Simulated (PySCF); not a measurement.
# C2H10OSi3: what the fields show

Input

```
{"job": {"kind": "uv", "xc": "CAM-B3LYP", "basis": "def2-SVPD", "nstates": 8, "ntriplets": 3}, "charge": 0, "multiplicity": 1}
Si     2.310632    -0.026300    -0.562175
Si     0.816540    -0.843411     0.997819
C     -0.970895    -0.325764     0.627045
C     -1.420376    -0.523271    -0.825597
O     -1.737691     0.821602    -1.187794
Si    -1.418272     1.501688     0.287372
H      2.119634    -0.604156    -1.898044
H      3.695560    -0.337836    -0.193856
H      2.247860     1.429372    -0.723112
H      1.088569    -0.400268     2.375552
H      0.826758    -2.318352     1.054673
H     -1.652556    -0.812763     1.323548
H     -0.645343    -0.894919    -1.501013
H     -2.310082    -1.146426    -0.938411
H     -2.623446     2.015888     0.930638
H     -0.334492     2.473861     0.221944
```

Run with:

```sh
OMP_NUM_THREADS=1 python probes_run.py task.json out
```

Geometry: GFN2-xTB.

Level of theory: CAM-B3LYP/def2-SVPD, SCF density, gas phase in PySCF 2.14.0.

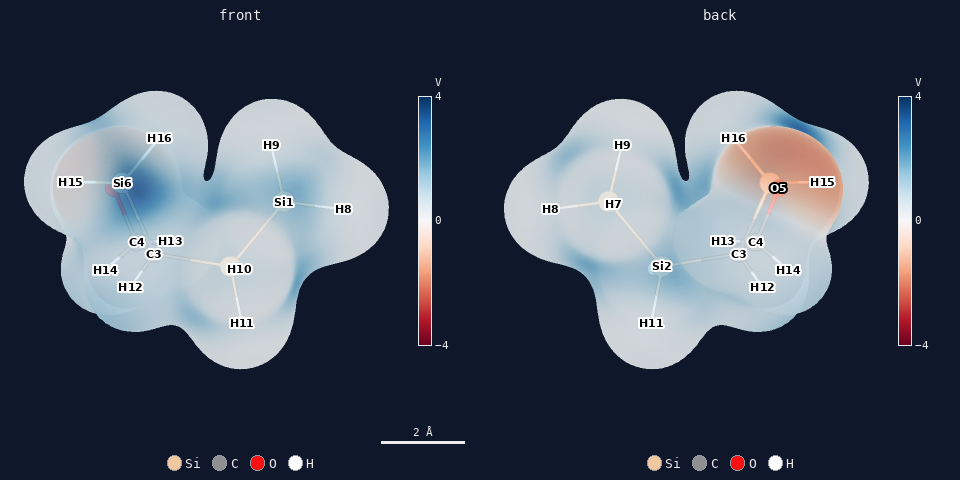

Figure 1. The molecular electrostatic potential painted on the density surface at 0.004 e/bohr³, seen from the front and from behind; red is negative and blue positive.

Q: Describe the electrostatic potential map.

A: The most negative region (about −1.9 V) lies over O5, the most positive (about +3.0 V) over Si6. O5 is a likely acceptor of a hydrogen bond.

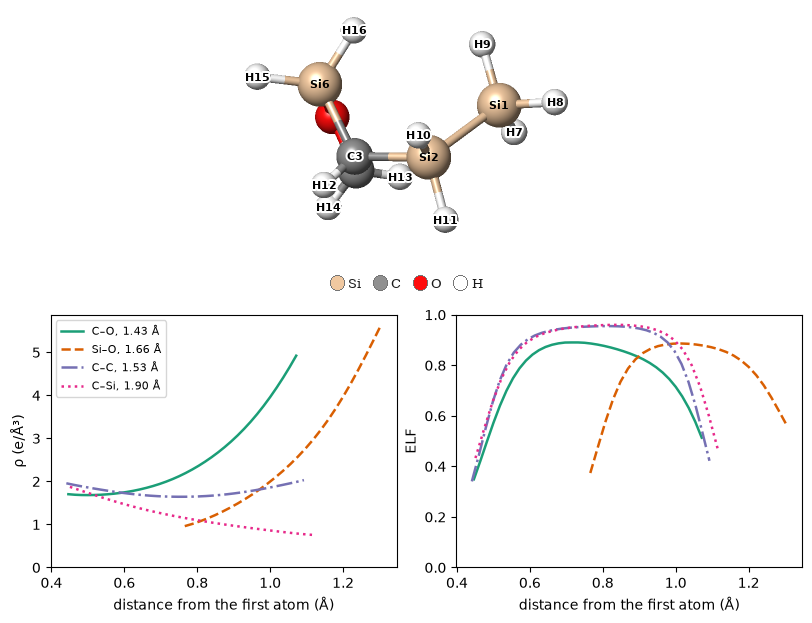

Figure 2. Electron density and ELF along straight lines between neighbouring atoms. The curves leave out the atomic cores. The structure is drawn too.

Q: What kind of bonding do the profiles show?

A: C–O (1.43 Å): the density is about 2 e/Å³ at the midpoint, with its minimum of 1.7 e/Å³ about 0.5 Å from C; the ELF peaks at about 0.90 between the atoms: a shared but strongly polarised pair.
Si–O (1.66 Å): ρ is about 1.1 e/Å³ halfway; the ELF peaks at about 0.90 between the atoms: a polar covalent bond.
C–C (1.53 Å): ρ at the midpoint is about 1.6 e/Å³; the ELF peaks at about 0.95 between the atoms, as expected for a covalent bond.
C–Si (1.90 Å): ρ is about 0.91 e/Å³ halfway; the ELF peaks at about 0.95 between the atoms; a shared electron pair.

Cost: the TDDFT CAM-B3LYP/def2-SVPD run behind this (16 atoms in its input) took 60 s on one thread of Arm Neoverse V1, with a peak memory of 0.98 GiB. The host was shared with other jobs, which can slow a run.
